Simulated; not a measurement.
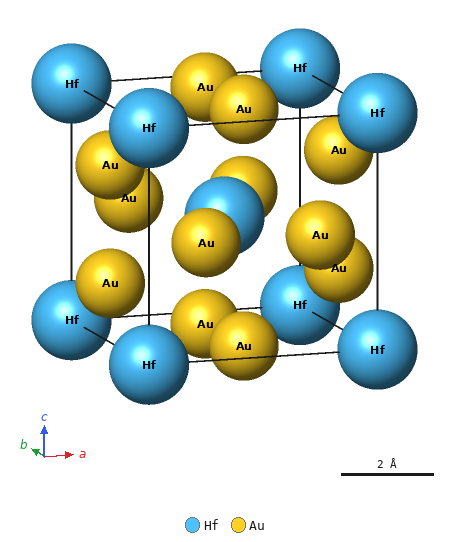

Figure 1. The input geometry (spheres-only view of the cell of the calculation, seen slightly off an axis).

**Single-point calculation of HfAu₃**

The run: single-point calculation of HfAu₃ (Pm-3n, 8 atoms in the cell). Method and program: DFT PBE, scalar-relativistic, plane waves, PAW, no spin polarisation.

The structure was made by swapping elements on the sites of another compound; it need not be a known phase. It belongs to a series of runs on one base structure; here: A15 type (Pm-3n, No. 223).

Input file:
```yaml
crystal:
  lattice:
    - [5.2648439473, 0.0, 0.0]
    - [0.0, 5.2648439473, 0.0]
    - [0.0, 0.0, 5.2648439473]
  atoms:
    - { symbol: Hf, position: [0.0, 0.0, 0.0] }
    - { symbol: Hf, position: [0.5, 0.5, 0.5] }
    - { symbol: Au, position: [0.0, 0.5, 0.25] }
    - { symbol: Au, position: [0.0, 0.5, 0.75] }
    - { symbol: Au, position: [0.25, 0.0, 0.5] }
    - { symbol: Au, position: [0.75, 0.0, 0.5] }
    - { symbol: Au, position: [0.5, 0.75, 0.0] }
    - { symbol: Au, position: [0.5, 0.25, 0.0] }
basis:
  ecutwfc: 420
kpoints:
  mp_grid: { grid: [4, 4, 4] }
hamiltonian:
  xc: pbe
scf:
  occupations: { method: gaussian, width: 0.1 }
  lower_state_search: "off"
output:
  forces: true
  stress: true
  eigenvalues: true
```

Launched with:
```bash
dft run input.yaml --threads 1 --pin off --max-ram 2560MiB --backend cpu --events-out ev --progress --plain --runs-dir out
```

Log:
```
Engine: dft, x86_64-unknown-linux-gnu
Pseudopotentials: kind: paw
Pseudopotential: Hf, paw, valence charge 26, recommended cutoff 420 eV (normal), Hf.paw
Pseudopotential: Au, paw, valence charge 19, recommended cutoff 420 eV (normal), Au.paw
Functional definition: PBE
  parameter kappa = 0.804
  parameter beta = 0.06672455060314922
  exchange = pbe_x(kappa = kappa, mu = beta*pi^2/3)
  correlation = pbe_c(beta = beta)
Crystal: 8 atoms, lattice volume = 145.934 Å³
Basis set: ecut = 420 eV, 2897 PW (Γ), exchange–correlation on 72×72×72 points (8 copies of the dense FFT grid, shifted against one another)
Bands: 100, of which v1, the nominal top of the filled ones, is band 83 counted from 1 (82 counted from 0)
Symmetry: 48 space group operations
Space group: Pm-3n (ITA 223), of the structure as read, at distance tolerance 5.3e-5 Å
k-points: 10 of 64
Non-local potential: Hf, projectors of the file, l = 0: 3, l = 1: 2, l = 2: 2, l = 3: 3
Non-local potential: Au, projectors of the file, l = 0: 3, l = 1: 2, l = 2: 2, l = 3: 1
PAW form: soft (Blöchl's): semilocal exchange-correlation on the pseudo side does not see the compensation charge
PAW one-centre angular grid: Hf, 590 points (default); XC on 64 Gauss nodes
PAW one-centre angular grid: Au, 590 points (default); XC on 64 Gauss nodes
Initial density: superposition of atomic densities (neutral atoms: chi_scale 0, normalization atom), corrected by the library's trained network
Initial wavefunctions: pseudopotential atomic-orbital guess
Functional: x = pbe(κ = 0.804, μ = 0.2195149727645171), c = pbe(β = 0.06672455060314922)
SCF iter   1: F=—  HF=-110341.269502 eV  |F-HF|=—  |Δ(HF+E_count)|=         —  Δρ=4.71e-3  dr2=1.76e-2  ethr=1.77e-3  ⟨swp⟩=5.2  Hψ=3018  notcnv=0  defer=22
preconditioner: auto → Resta (q_TF=auto, 2.788 Å⁻¹)  ε∞=6.9  [insulator: Δε(μ)=0.145 eV  Ē_g=13.477 eV  σ=0.100 eV  W_gap=0.64  n_scr=56 (ndim 8)  ℏωp=32.8 eV  f_vac=0.000  D(μ)=3.89/eV (n_scr^D=26)  ε∞_Penn≈6.9]
SCF iter   2: F=—  HF=-110341.273099 eV  |F-HF|=—  |Δ(HF+E_count)|=   3.60e-3  Δρ=2.74e-3  dr2=6.65e-3  ethr=1.06e-5  ⟨swp⟩=2.0  Hψ=1501  notcnv=0  defer=25
SCF iter   3: F=—  HF=-110341.273079 eV  |F-HF|=—  |Δ(HF+E_count)|=   1.99e-5  Δρ=2.39e-4  dr2=6.29e-5  ethr=4.00e-6  ⟨swp⟩=2.0  Hψ=1307  notcnv=0  defer=2
automatic band count: iteration 3 solves 96 bands in place of 100: the levels show a gap, and the empty bands left out lie too high to hold charge; the band table lists the bands solved (type scf.n_extra_bands for more)
SCF iter   4: F=—  HF=-110341.273075 eV  |F-HF|=—  |Δ(HF+E_count)|=   4.37e-6  Δρ=2.10e-4  dr2=2.94e-5  ethr=3.79e-8  ⟨swp⟩=3.0  Hψ=1779  notcnv=0  defer=2
SCF iter   5: F=—  HF=-110341.272981 eV  |F-HF|=—  |Δ(HF+E_count)|=   9.38e-5  Δρ=6.91e-5  dr2=4.50e-6  ethr=1.77e-8  ⟨swp⟩=2.0  Hψ=1577  notcnv=0  defer=2
SCF iter   6: F=—  HF=-110341.272981 eV  |F-HF|=—  |Δ(HF+E_count)|=   3.82e-7  Δρ=2.11e-5  dr2=6.52e-7  ethr=2.71e-9  ⟨swp⟩=2.2  Hψ=1547  notcnv=0  defer=2
SCF iter   7: F=-110341.272981 eV  HF=-110341.272981 eV  |F-HF|=3.98e-8  |Δ(HF+E_count)|=   7.17e-8  Δρ=6.49e-6  dr2=6.88e-8  ethr=6.02e-11  ⟨swp⟩=7.7  Hψ=3672  notcnv=0
SCF 1 converged in 7 iterations: F = -110341.272981 eV  dr2 = 6.88e-8
  greatest PAW one-centre occupation: 1.000 electrons in one spin orbital (limit 2), on the Au atom at site 7 (counted from 0), in its partial waves of l = 0
```

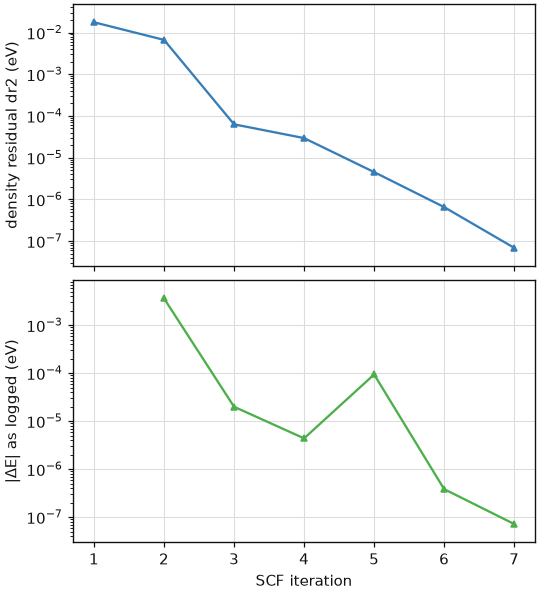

Figure 2. Convergence of the self-consistent field: density residual dr2 and size of the energy change against the SCF iteration. The residual falls at every step.

```
SCF converged after 7 iterations
Free energy (F): -110341.272981 eV
Harris-Foulkes:  -110341.272981 eV  (|F-HF|=3.98e-8)
Internal energy: -110341.254053 eV  (E = F + TS)
E sigma→0 (E₀):  -110341.263517 eV
Entropy (-TS):   -0.018928 eV (-2.366 meV/atom)
Fermi energy:    21.720990 eV
--- Per-component energies (eV) ---
  E_band       = -1194.696162
  E_kinetic    = 4471.674595
  E_local      = -20397.214946  (includes V_loc(G=0)·N_el)
  E_nonlocal   = -2059.308913
  E_hartree    = 9144.642692
  E_xc         = -1973.140854
  E_vxc        = -2190.669458  (∫ρ·V_xc dr)
  E_paw        = -72085.427827  (= ΣΔE_a)
  E_vpaw       = 691.546593  (= ΣTr[D̂ρ^β])
  E_aug_tail   = 0.008531  (compensation charges beyond the density's cutoff)
  E_ewald      = -27442.487332
  E_smearing   = -0.018928  (= −TS)
  E_closure    = -0.000000  (closes the sum)
  Σ components = -110341.272981   (vs F -110341.272981, Δ=0.00e0)
--- Forces (eV/Å), atoms counted from 1 ---
  atom   1  Hf     0.00000000     0.00000000    -0.00000000
  atom   2  Hf     0.00000000    -0.00000000    -0.00000000
  atom   3  Au     0.00000000     0.00000000     0.00000000
  atom   4  Au     0.00000000     0.00000000     0.00000000
  atom   5  Au     0.00000000    -0.00000000     0.00000000
  atom   6  Au    -0.00000000     0.00000000     0.00000000
  atom   7  Au     0.00000000     0.00000000     0.00000000
  atom   8  Au    -0.00000000    -0.00000000     0.00000000
  max |Σ_I F_I| component: 1.16e-17 eV/Å
--- Stress (GPa, compression-positive) ---
        5.677673       0.000000       0.000000
        0.000000       5.677673       0.000000
        0.000000       0.000000       5.677673
  P = ⅓ Tr σ = 5.6777 GPa (56.777 kbar)
--- Band table (eV; the first three rows and the last of 10) ---
  k-point 0: bands = ["-85.1497", "-85.1479", "-85.1479", "-85.1325", "-85.1325", "-85.1325", "-41.9534", "-41.9533", "-36.7865", "-36.7865", "-36.7707", "-36.5674", "-36.5674", "-36.5674", "-36.5309", "-36.5309", "-36.5309", "-36.5237", "-36.5237", "-36.5237", "-36.5133", "-36.5133", "-36.5133", "-36.4575", "-36.4575", "-36.4575", "-10.5812", "-10.5812", "-10.5812", "-10.5751", "-10.5751", "-10.5751", "8.0710", "8.0792", "8.0803", "8.0803", "8.0803", "8.0811", "8.0811", "8.0811", "8.0881", "8.0881", "8.0881", "8.0924", "8.0924", "8.0924", "11.2953", "13.3249", "13.3249", "14.2486", "14.4390", "14.4390", "14.4390", "14.7556", "15.2796", "15.2796", "15.2796", "15.3556", "15.6426", "15.6426", "15.6426", "15.7504", "15.7504", "16.7078", "16.7078", "16.7078", "16.9723", "16.9723", "16.9723", "17.5268", "17.5268", "17.6205", "17.6205", "17.6252", "17.6252", "17.6252", "17.6554", "17.6554", "17.6554", "21.0008", "21.0008", "21.0008", "21.4357", "21.4357", "21.8784", "21.8784", "21.8784", "22.1598", "22.1598", "22.1598", "22.8989", "25.8598", "25.8598", "25.8598", "26.3571", "26.3571"]
  k-point 1: bands = ["-85.1491", "-85.1481", "-85.1459", "-85.1348", "-85.1325", "-85.1325", "-41.9535", "-41.9534", "-36.7853", "-36.7789", "-36.7335", "-36.5658", "-36.5658", "-36.5615", "-36.5360", "-36.5335", "-36.5335", "-36.5222", "-36.5208", "-36.5208", "-36.5152", "-36.5152", "-36.5149", "-36.5053", "-36.4575", "-36.4575", "-10.5823", "-10.5799", "-10.5799", "-10.5781", "-10.5755", "-10.5755", "8.0725", "8.0783", "8.0797", "8.0803", "8.0807", "8.0807", "8.0818", "8.0818", "8.0887", "8.0887", "8.0890", "8.0917", "8.0917", "8.0919", "11.7349", "13.2405", "13.6690", "14.1134", "14.4565", "14.5547", "14.5547", "14.8834", "15.0549", "15.2808", "15.2808", "15.4145", "15.4265", "15.4265", "15.6307", "15.6893", "15.9845", "16.2121", "16.7378", "16.7473", "16.7473", "16.9353", "16.9353", "17.2986", "17.3739", "17.6055", "17.6055", "17.6402", "17.7570", "17.7645", "17.7645", "17.7951", "17.8618", "19.8677", "20.2143", "20.2143", "20.6266", "22.0033", "22.0353", "22.1512", "22.1512", "22.1950", "23.0118", "23.0118", "23.7694", "24.7579", "25.6541", "26.2914", "26.5125", "26.5125"]
  k-point 2: bands = ["-85.1485", "-85.1485", "-85.1404", "-85.1404", "-85.1325", "-85.1325", "-41.9535", "-41.9535", "-36.7820", "-36.7820", "-36.6208", "-36.6208", "-36.5642", "-36.5642", "-36.5479", "-36.5479", "-36.5343", "-36.5343", "-36.5216", "-36.5216", "-36.5185", "-36.5185", "-36.5152", "-36.5152", "-36.4576", "-36.4576", "-10.5823", "-10.5823", "-10.5782", "-10.5782", "-10.5762", "-10.5762", "8.0756", "8.0756", "8.0793", "8.0793", "8.0808", "8.0808", "8.0827", "8.0827", "8.0901", "8.0901", "8.0902", "8.0902", "8.0907", "8.0907", "12.7387", "12.7387", "13.8711", "13.8711", "14.6190", "14.6190", "14.7341", "14.7341", "14.9832", "14.9832", "15.5460", "15.5460", "15.5690", "15.5690", "15.6351", "15.6351", "16.1504", "16.1504", "16.4016", "16.4016", "16.5600", "16.5600", "16.9020", "16.9020", "17.2209", "17.2209", "17.7509", "17.7509", "17.8375", "17.8375", "18.0632", "18.0632", "18.5140", "18.5140", "19.5133", "19.5133", "21.9365", "21.9365", "22.1794", "22.1794", "22.2684", "22.2684", "23.2009", "23.2009", "24.5353", "24.5353", "25.2797", "25.2797", "26.0740", "26.0740"]
  k-point 9: bands = ["-85.1405", "-85.1405", "-85.1405", "-85.1405", "-85.1405", "-85.1405", "-41.9539", "-41.9539", "-36.6222", "-36.6222", "-36.6222", "-36.6222", "-36.6222", "-36.6222", "-36.5536", "-36.5536", "-36.5322", "-36.5322", "-36.5322", "-36.5322", "-36.5322", "-36.5322", "-36.5236", "-36.5236", "-36.5236", "-36.5236", "-10.5803", "-10.5803", "-10.5803", "-10.5803", "-10.5803", "-10.5803", "8.0767", "8.0767", "8.0817", "8.0817", "8.0817", "8.0817", "8.0817", "8.0817", "8.0905", "8.0905", "8.0905", "8.0905", "8.0905", "8.0905", "14.6310", "14.6310", "14.6310", "14.6310", "14.6310", "14.6310", "15.1120", "15.1120", "15.5249", "15.5249", "15.5249", "15.5249", "15.5249", "15.5249", "15.5622", "15.5622", "15.5622", "15.5622", "15.9047", "15.9047", "15.9047", "15.9047", "15.9047", "15.9047", "17.0714", "17.0714", "17.0714", "17.0714", "17.0714", "17.0714", "18.4426", "18.4426", "18.4426", "18.4426", "18.4426", "18.4426", "20.0230", "20.0230", "22.9755", "22.9755", "22.9755", "22.9755", "23.9415", "23.9415", "23.9415", "23.9415", "23.9415", "23.9415", "29.1485", "29.1485"]
```

Key numbers:

| quantity | value |
| --- | --- |
| outcome | converged |
| space group (tolerance 0.01 Å) | Pm-3n (223) |
| electrons treated | 166 |
| free energy | −110341.2730 eV |
| Fermi energy | 21.721 eV |
| gap on the k-point mesh | none (metallic) |
| pressure | 5.68 GPa |
| largest force (length of the vector) | under 0.001 eV/Å |
| hardware | 1 thread of AMD EPYC (Zen 3), 128 GiB of memory available, shared host |
| wall time | 5.9 s |
| peak memory | 0.49 GiB |

Remarks:

Spin–orbit coupling is left out, which matters for Au and Hf. The cell is under a pressure of 5.7 GPa at this level, so it is not at its equilibrium volume.
